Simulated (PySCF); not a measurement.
## Run report: C$_{6}$H$_{10}$, NMR shielding calculation

System: C$_{6}$H$_{10}$.
Method: GIAO KT3/pcSseg-1 NMR shielding, non-relativistic, gas phase (PySCF 2.14.0).

The geometry comes from this level: GFN2-xTB, MD frame at 5475 fs, 200 K. Figures and captions count atoms from 1; the log counts them from 0 in places.

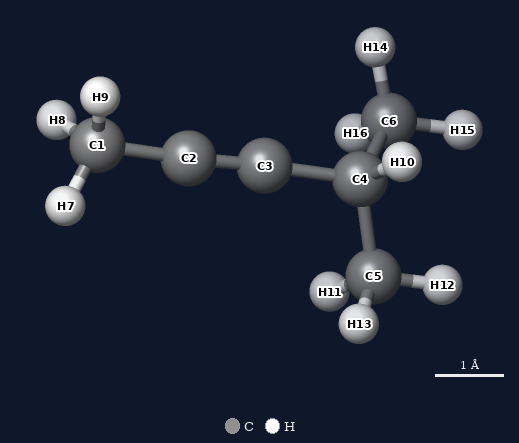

Figure 1. The structure (ball-and-stick view, seen at a tilt; atoms are numbered from 1 in the order of the input). Bond lengths as drawn: C–C 1.20 to 1.53 Å and C–H 1.06 to 1.13 Å.

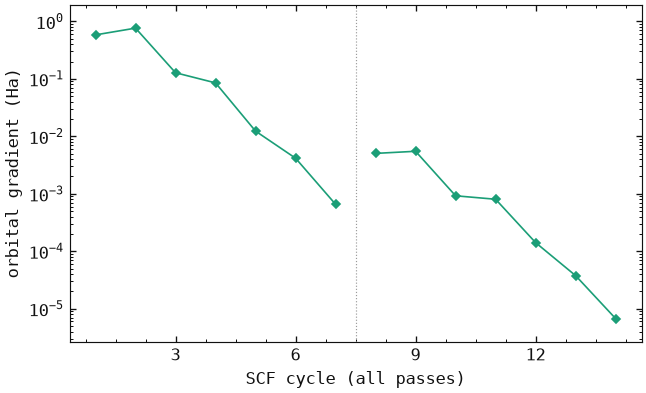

Figure 2. Convergence of the self-consistent field: orbital gradient against the SCF cycle. The dotted line marks the change from a coarse to the final integration grid. The first 7 cycles use a coarse grid, the final grid takes over at cycle 8, and the field converges after 14 cycles in all.

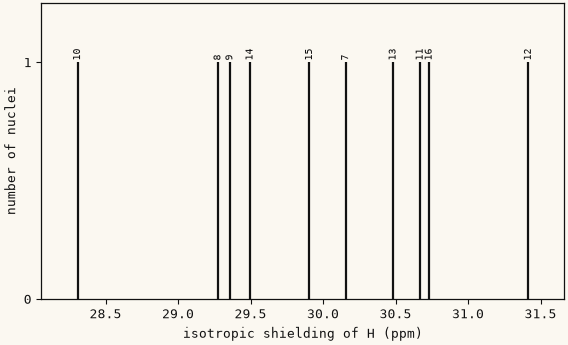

Figure 3. Isotropic shieldings of the hydrogen nuclei in this fixed geometry, labelled by atom number; shielding grows to the right, so chemical shift grows to the left. The least shielded is H10 (28.3 ppm), the most shielded H12 (31.4 ppm).

The input that produced these results follows, with the program's output.

**Input**
```
{"job": {"kind": "nmr", "xc": "KT3", "basis": "pcSseg-1", "pop": false}, "charge": 0, "multiplicity": 1}
C     -0.077171     2.884261     0.913438
C      0.499551     1.873837     0.091311
C      0.908526     1.019961    -0.651227
C      1.618894     0.058687    -1.488276
C      1.904571    -1.157363    -0.645370
C      0.727630    -0.357102    -2.654967
H      0.160140     2.758973     1.952802
H     -1.181223     2.866698     0.853629
H      0.335638     3.822214     0.539042
H      2.580375     0.491135    -1.884513
H      0.961106    -1.517994    -0.237279
H      2.393858    -1.856232    -1.266351
H      2.582626    -0.986766     0.182215
H      0.407062     0.525047    -3.276006
H      1.236910    -1.113766    -3.319222
H     -0.212060    -0.824442    -2.388397
```

The first line tells a small driver script what to run in PySCF; the rest is the geometry in Å.

Launch command:
```bash
OMP_NUM_THREADS=1 python <driver script> task.json out
```

**The program's output**
```
coarse grid: 12720 points
cycle   1  E = -238.3211417912  dE =  4.552e-01  |g| = 5.822e-01  |ddm| = 3.842e+00
cycle   2  E = -238.2504670327  dE =  7.067e-02  |g| = 7.630e-01  |ddm| = 1.640e+00
cycle   3  E = -238.4166509122  dE = -1.662e-01  |g| = 1.277e-01  |ddm| = 1.061e+00
cycle   4  E = -238.4190578182  dE = -2.407e-03  |g| = 8.504e-02  |ddm| = 1.810e-01
cycle   5  E = -238.4208765937  dE = -1.819e-03  |g| = 1.232e-02  |ddm| = 7.234e-02
cycle   6  E = -238.4209100299  dE = -3.344e-05  |g| = 4.161e-03  |ddm| = 1.837e-02
cycle   7  E = -238.4209144939  dE = -4.464e-06  |g| = 6.564e-04  |ddm| = 7.644e-03
final grid: 120968 points
cycle   8  E = -238.4184204136  dE = -1.795e-04  |g| = 5.045e-03  |ddm| = 1.360e-01
cycle   9  E = -238.4184179442  dE =  2.469e-06  |g| = 5.488e-03  |ddm| = 1.263e-02
cycle  10  E = -238.4184263127  dE = -8.369e-06  |g| = 9.226e-04  |ddm| = 9.647e-03
cycle  11  E = -238.4184263920  dE = -7.927e-08  |g| = 8.032e-04  |ddm| = 1.668e-03
cycle  12  E = -238.4184265541  dE = -1.621e-07  |g| = 1.413e-04  |ddm| = 7.538e-04
cycle  13  E = -238.4184265589  dE = -4.804e-09  |g| = 3.764e-05  |ddm| = 1.728e-04
cycle  14  E = -238.4184265593  dE = -3.730e-10  |g| = 6.732e-06  |ddm| = 5.300e-05
converged SCF energy = -238.4184265593

GIAO shielding tensors (ppm)
atom      isotropic    diamagn.    paramagn.     s11        s22        s33       span
  0 C      179.049     256.854     -77.805    168.555    174.125    194.466     25.911
  1 C      110.046     267.530    -157.484     30.732     40.636    258.771    228.038
  2 C      102.687     261.090    -158.403     11.133     23.062    273.866    262.733
  3 C      156.001     250.663     -94.662    150.134    154.855    163.015     12.881
  4 C      159.981     247.487     -87.506    143.421    151.047    185.475     42.053
  5 C      156.102     246.040     -89.939    137.834    146.305    184.166     46.332
  6 H       30.155      31.787      -1.632     25.263     28.504     36.698     11.435
  7 H       29.275      32.319      -3.043     24.228     27.799     35.799     11.571
  8 H       29.357      26.129       3.228     23.788     28.128     36.156     12.369
  9 H       28.307      29.872      -1.565     24.672     26.520     33.728      9.056
 10 H       30.670      31.988      -1.318     28.086     29.083     34.841      6.756
 11 H       31.416      31.229       0.188     27.049     29.452     37.748     10.699
 12 H       30.483      31.262      -0.779     26.880     28.350     36.219      9.339
 13 H       29.496      28.043       1.454     25.640     27.504     35.345      9.705
 14 H       29.906      27.699       2.207     26.075     27.395     36.249     10.175
 15 H       30.732      31.743      -1.011     28.400     28.840     34.956      6.556
```

**Summary**

```csv
quantity,value
outcome,converged
total energy,−238.418427 hartree
HOMO,−5.87 eV
LUMO,0.11 eV
dipole moment,0.26 D
"isotropic shielding, C",102.7 to 179.0 ppm
"isotropic shielding, H",28.3 to 31.4 ppm
hardware,"1 CPU thread, shared host"
wall time,19 s
peak memory,0.61 GiB
```

Hardware used: one thread of Intel Xeon Platinum 8581C. The machine was shared with other jobs.
